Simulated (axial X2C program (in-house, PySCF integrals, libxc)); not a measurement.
# Run report: BaH⁻, relativistic diatomic calculation

- system: BaH⁻, single determinant with M_S = 0 and |Λ| = 0.
- method: HF, spin-free X2C-1e, Ba dyall-acv3z, H dyall-av3z (cores contracted) (axial X2C program (in-house, PySCF integrals, libxc))

## The input
```
{"zs": [56, 1], "q": -1, "bas": ["dyall-acv3z", "dyall-av3z"], "levels": ["PBE0", "HF", "LDA"], "cc": true, "r0": 2.28, "thr": -2.0, "nmax": 90, "npts": 10, "nst": 2, "ntry": 6}
```

The line is the task of a batch: nuclear charges, charge, bases, the levels to run, a first guess of the distance and further settings. This report covers HF without spin-orbit coupling. The log is that of the reference distance 2.311 Å.

Hardware: 1 thread of Intel Xeon (Sapphire Rapids), 192 GiB of memory available, shared host.

The run was one of a batch that the task file lists, launched with:
```bash
python <driver script> task.json out
```

## Output
```
spin-free X2C-1e  HF
basis functions 187  fitting functions 946  grid points 5065
iter        total energy     max residual
   1      -8132.217951677     4.14e-01
   2      -8132.236024208     7.04e-03
   3      -8132.236685115     1.37e-02
   4      -8132.236833133     3.45e-03
   5      -8132.236865265     1.43e-03
   6      -8132.236870879     7.84e-04
   7      -8132.236871913     7.52e-05
   8      -8132.236872114     1.18e-04
   9      -8132.236872171     7.72e-05
  10      -8132.236872182     5.43e-06
  11      -8132.236872184     1.10e-05
  12      -8132.236872185     5.61e-06
  13      -8132.236872185     7.00e-07
converged
one-electron -11135.02774390  Coulomb 3187.36029150  exact exchange -197.39240715  xc functional 0.00000000  nuclear repulsion 12.82298737
correlated 12  virtual 276  natural virtual 90  E(MP2) -0.235485010  MP2 remainder -0.015473491
iter   CCSD correlation   residual
   1     -0.237390757   1.79e-01
   2     -0.246514283   7.89e-02
   3     -0.247586568   3.37e-02
   4     -0.247434545   1.34e-02
   5     -0.247434315   3.70e-03
   6     -0.247442126   1.42e-03
   7     -0.247447581   5.36e-04
   8     -0.247450815   2.52e-04
   9     -0.247448932   1.20e-04
  10     -0.247448315   4.96e-05
  11     -0.247448045   1.98e-05
  12     -0.247448168   9.99e-06
  13     -0.247448215   4.42e-06
  14     -0.247448222   1.73e-06
(T) -0.008628328580218579  T1 0.0529  D1 0.1277  max T2 0.177
```

## The points of the curve

| R (Å) | E (hartree) | dipole (D; origin at the first atom, positive when the second is positive) | highest filled (eV) | lowest empty (eV) |
| --- | --- | --- | --- | --- |
| 2.172 | −8132.233352 | 3.59 | −0.41 | 1.60 |
| 2.242 | −8132.235585 | 3.34 | −0.43 | 1.60 |
| 2.311 | −8132.236872 | 3.04 | −0.45 | 1.60 |
| 2.392 | −8132.237395 | 2.66 | −0.48 | 1.60 |
| 2.473 | −8132.237069 | 2.24 | −0.51 | 1.61 |

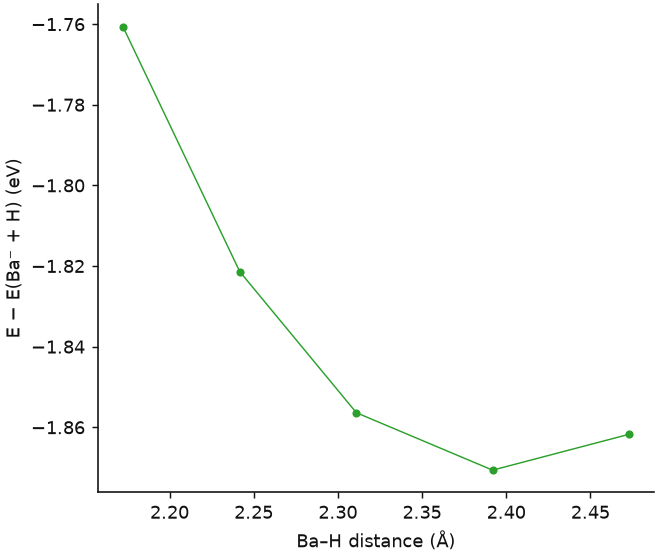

**Figure 1.** Energy at 5 bond lengths, for one set of occupations held fixed; the line joins the points. The lowest point is at 2.39 Å; the points are too few or too rough near it for spectroscopic constants. The lowest point lies 1.87 eV below Ba⁻ + H.

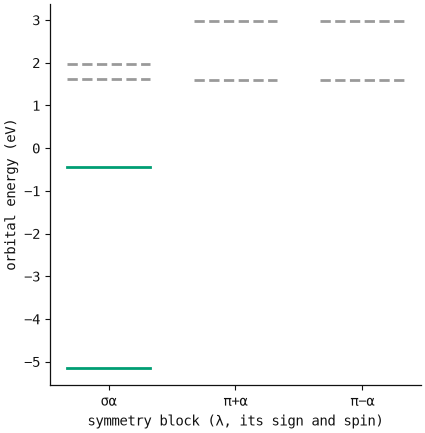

**Figure 2.** Orbital energies near the frontier at 2.31 Å, filled (solid) and empty (dashed); a label such as π−α means λ = −1 and α spin, and the β levels equal the α ones. The highest filled orbital (σα; 67 % Ba s, 19 % Ba p) lies at −0.45 eV, the lowest empty one (π+α; 100 % Ba p) at 1.60 eV.

## Results in brief

| quantity | value |
| --- | --- |
| outcome | converged |
| wall time | 4 s |
| peak memory | 0.71 GiB |

## Remarks

Hartree–Fock lacks correlation, so it usually binds too weakly. To bear in mind: 5 of the 10 points asked for were kept.
